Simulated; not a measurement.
# Unstable phonons of HfC

HfC (space group Pm3̄m, No. 221); a = 2.869 Å. Frequencies computed with PBEsol by density-functional perturbation theory on 4 × 4 × 4 wavevectors, at the computed lattice constants.

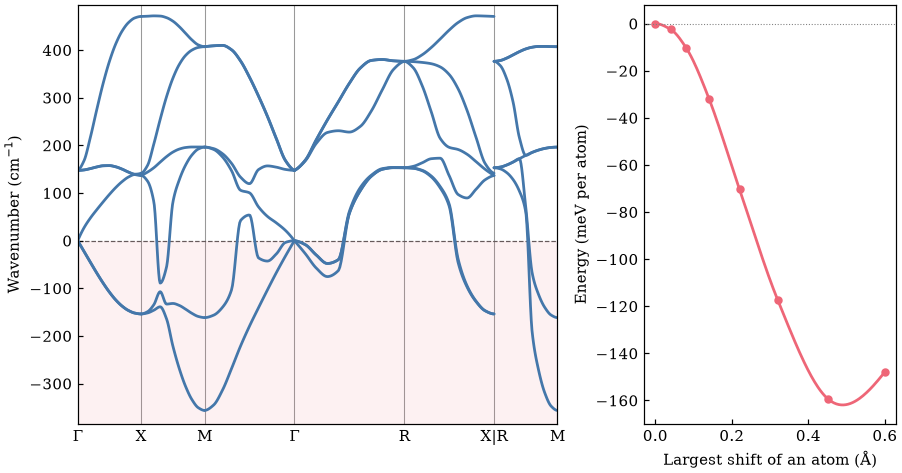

Imaginary frequencies are drawn below zero, as usual. Three branches dip below zero; the softest mode has 356i cm⁻¹, at M. In the harmonic approximation the energy therefore falls when the atoms are displaced along that mode, so this structure of HfC isn't a minimum of the energy with PBEsol. In it C has 100 % of the kinetic energy. The right-hand panel shows the energy as the atoms are moved along this pattern in the fixed cell: it falls to −159.2 meV per atom at a shift of about 0.45 Å and then rises again, one side of a double well. Interpolated over the whole Brillouin zone, roughly 27 % of the modes are imaginary. Whether the structure survives at higher temperature isn't settled by this: that takes anharmonic calculations.

This is a hypothetical crystal: its structure was drawn up for calculations, not measured.

The run (DFPT phonons, PBEsol, HfC, 2 atoms, k-mesh 16×16×16, cutoff 420 eV, q-mesh 4×4×4) took 6.9 min on 4 threads of Arm Neoverse V2, shared host.
